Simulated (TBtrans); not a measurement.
# Five atomic layers of InAs(001), As-terminated, between W(100) leads: one junction, two ways to compute it

The conductance of five atomic layers of InAs(001), As-terminated, between W(100) leads, counted for one cell of the surface net, at zero bias, for electrons of each energy, on one geometry (PBE, SIESTA), by DZP basis; SZP basis. SZ, SZP and DZP are atomic-orbital bases of growing size. To fit on one net, parts of the stack are strained in the plane by up to 2.7 %. Spin–orbit coupling is left out. Both spins are treated alike.

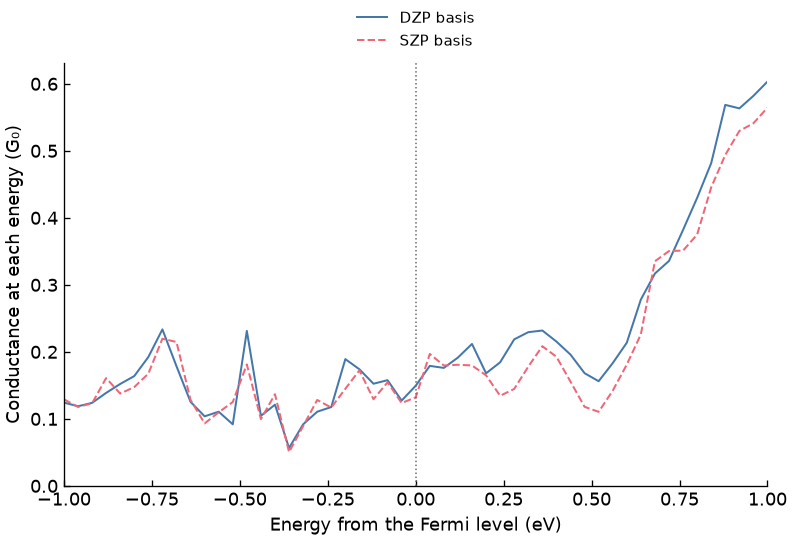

| run | conductance at the Fermi level (G₀ = 2e²/h) |
| --- | --- |
| DZP basis | 0.149 |
| SZP basis | 0.132 |

At the Fermi level the conductances lie within 14 % of each other. Over the whole window the curves differ from the first one by 0.03 (root mean square). The largest difference from the first one anywhere in the window is 0.075 G₀. Peaks and dips narrower than the step between energies can be missed or misdrawn. PBE makes the gap of a semiconductor too small, which as a rule lets too much through.

Wall times in the study that this comes from, which may hold more runs than are used here (TBtrans, transmission, PBE, In2As3W26, 31 atoms, k-mesh 6×6×2, transverse mesh 12×12), all on 4 MPI ranks of Arm Neoverse V2, shared host:

| basis | wall time |
| --- | --- |
| DZP | 5.2 min |
| SZP | 1.8 min |

Each time is that of one step. Some steps read the files of earlier runs, which need not all be listed here.
